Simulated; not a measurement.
# Layer-resolved density of states of Se/Mo(110)

The density of states of Se/Mo(110), projected onto the atoms of each layer (PBE, 6 × 6 k-points in the plane). Symbols along the top name the layers, the dashed line is the Fermi level. The brightest or darkest 1 % of values share one colour.

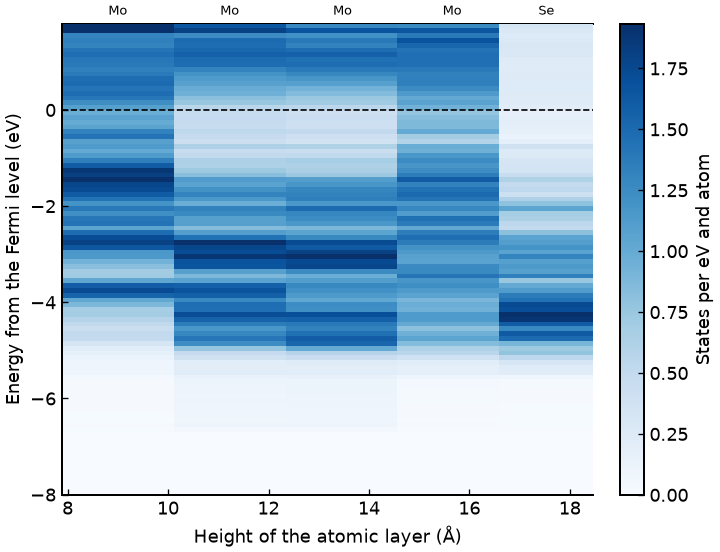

The filled Se states in this window gather around −4.4 eV: 46 % of them lie within 0.75 eV of it. Within 1 eV of the Fermi level the Mo layer at 9.0 Å has the most states, 1.25 per eV and atom, and the Se layer at 17.5 Å (one atom a cell, where full layers have four) the fewest, 0.22. There is one Se atom to 28.1 Å² of surface. Se sits on the upper face alone, in hollows; whether it would rather sit elsewhere isn't told here. The lower face is bare. Only some of the empty bands were computed, so the map stops below the last of them and may lack states near its top.

Cost of the run (relaxation of atoms and DOS, PBE, Mo16Se, 17 atoms, k-mesh 6×6×1, cutoff 420 eV): 6.4 min of wall time on 4 threads of Arm Neoverse V1, shared host.
